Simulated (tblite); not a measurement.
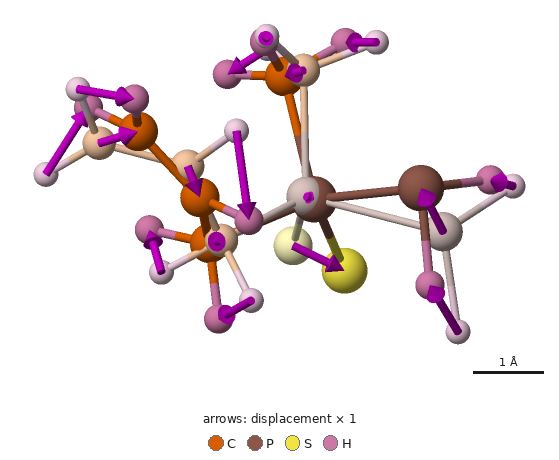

This is a relaxation of C$_{4}$H$_{10}$P$_{2}$S. The starting structure is drawn faded, the final one solid; purple arrows show the displacements, at their true length. The two geometries are superimposed by the best rigid fit.

The picture is a ball-and-stick view, seen from a free direction.

All numbers below come from GFN2-xTB geometry optimisation, gas phase in tblite. 

What did the optimiser do to the structure, and how much energy did it gain?

Answer. Over 142 geometry steps the energy falls by 50.2 kcal/mol. The largest move after the best rigid fit is that of an H atom, 1.30 Å. By element the largest moves are H 1.30 Å, P 0.97 Å, S 0.83 Å, C 0.64 Å. Near-neighbour distances that change, for instance: P–S 1.740 → 1.949 Å, H–P 1.462 → 1.392 Å, C–P 1.797 → 1.862 Å, C–H 1.126 → 1.094 Å. Among the angles between lasting bonds that change: P–P–H 108.9° → 90.5°, P–P–H 107.6° → 90.4°, H–P–H 106.3° → 92.0°. Among other motions, groups turn about C–P by about 50°, C–P by about 35°. Cost: 1.2 s on 1 thread of Arm Neoverse V1, on a shared host.
